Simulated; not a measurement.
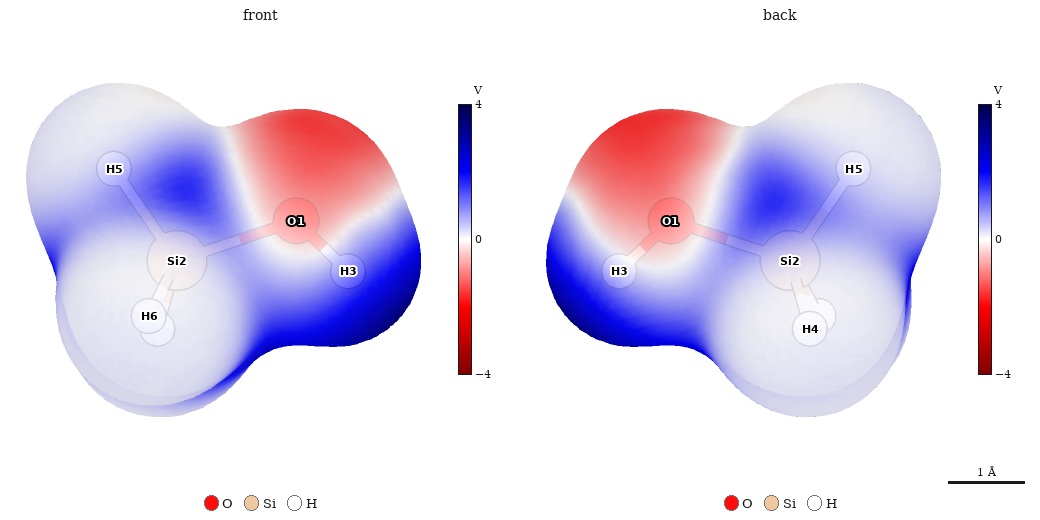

Figure 1: H4OSi (SMILES O[SiH3]). The electrostatic potential painted on the density surface at 0.004 e/bohr³, seen from the front and from behind; red is negative and blue positive.

These are results of RKS B3LYP-D4/def2-SVP, not measurements.

The calculation's input:

```
crystal:
  periodic: [false, false, false]
  atoms:
    - { symbol: O, position_ang: [0.60987, -0.98223, 0.39855] }
    - { symbol: Si, position_ang: [-0.0571, 0.37443, -0.19755] }
    - { symbol: H, position_ang: [0.10661, -1.62242, 0.89184] }
    - { symbol: H, position_ang: [-1.13174, 0.04363, -1.13493] }
    - { symbol: H, position_ang: [1.08415, 1.00003, -0.84517] }
    - { symbol: H, position_ang: [-0.61179, 1.18655, 0.88727] }
basis:
  gaussian: { orbitals: def2-SVP }
hamiltonian:
  xc: b3lyp
  dispersion: d4
relax:
  f_tol: 0.015
  max_steps: 40
output:
  orbitals: {}
```

Run with:

```sh
dft run input.yaml --threads 1 --pin off --max-ram 2048MiB --backend cpu --events-out ev --progress --plain --runs-dir out
```

The fields are those of the relaxed geometry.

> Which sites attract a positive test charge, and which a negative one?

A positive charge is drawn to the negative regions and a negative charge to the positive ones. The most negative region (about −1.6 V) lies over O1, the most positive (about +3.3 V) over H3. O1 is a likely acceptor of a hydrogen bond.

Time and hardware: the B3LYP-D4/def2-SVP relaxation behind this (6 atoms in its input) needed 5.7 s (wall time) on one thread (processor not recorded). The program was a development build.
